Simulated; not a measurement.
System: KCrAsP₂S₇ (defect cell), 12 atoms in the cell.

```
Cr K P S As
1.0
     4.31335    4.82014   -0.12668
     4.42555   -4.91981    0.13489
     0.89248    0.16015   -6.43898
Cr K P S As
1 1 2 7 1
Direct
  0.52370 0.50934 0.98799
  0.06070 0.91610 0.50500
  0.06426 0.35906 0.89445
  0.66093 0.94408 0.06696
  0.79416 0.48370 0.75351
  0.52995 0.13828 0.21721
  0.49443 0.86305 0.80026
  0.13431 0.48330 0.18243
  0.29151 0.37481 0.73124
  0.65181 0.64494 0.28393
  0.97627 0.05317 0.99519
  0.74032 0.17433 0.70841
```

Method: DFT with a composed functional (0.6 B88 + 0.4 PBE exchange, LYP correlation), PAW plane waves, no spin polarisation, 3×3×3 k mesh, 420 eV cutoff, Fermi-Dirac smearing of 0.1 eV.

Predict the main features of the density of states.

It is a metal. The density of states at the Fermi level isn't well fixed here: it changes fast, and within 0.3 eV it runs from 3.9 to 17 per eV and cell. Over the range shown, the centre of the Cr 3d weight lies 0.3 eV below the Fermi level, and about 50 % of the shell is filled. The tallest peak in the window is at 0.1 eV; by projected weight it is Cr 3d (55 %), S 3p (20 %) and As 4p (15 %).

The run has no spin polarisation, so a magnetic state may lie lower. The atoms aren't at rest in this cell (largest force 14.1 eV/Å), so the relaxed material can differ.

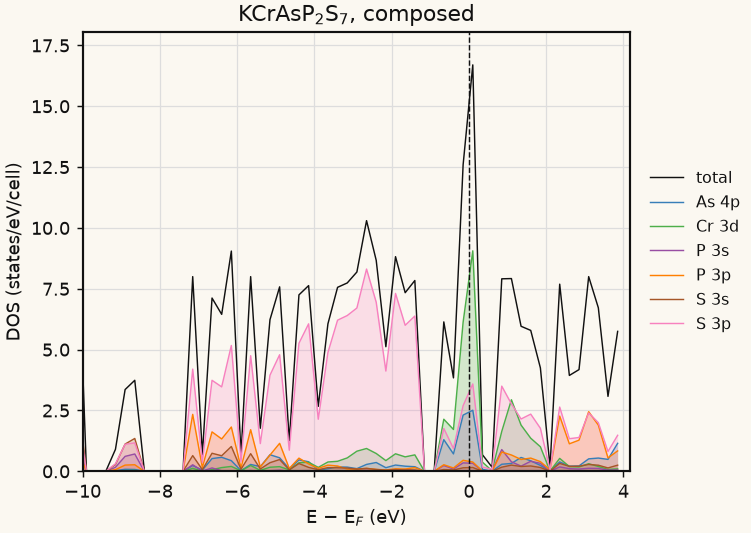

Density of states. Energies are counted from the Fermi level. The partial curves are projected on Löwdin-orthogonalised atomic shells.

Timing: the run behind this (12 atoms in its input) took 3 min of wall time on one thread (processor not recorded). The program was a development build.
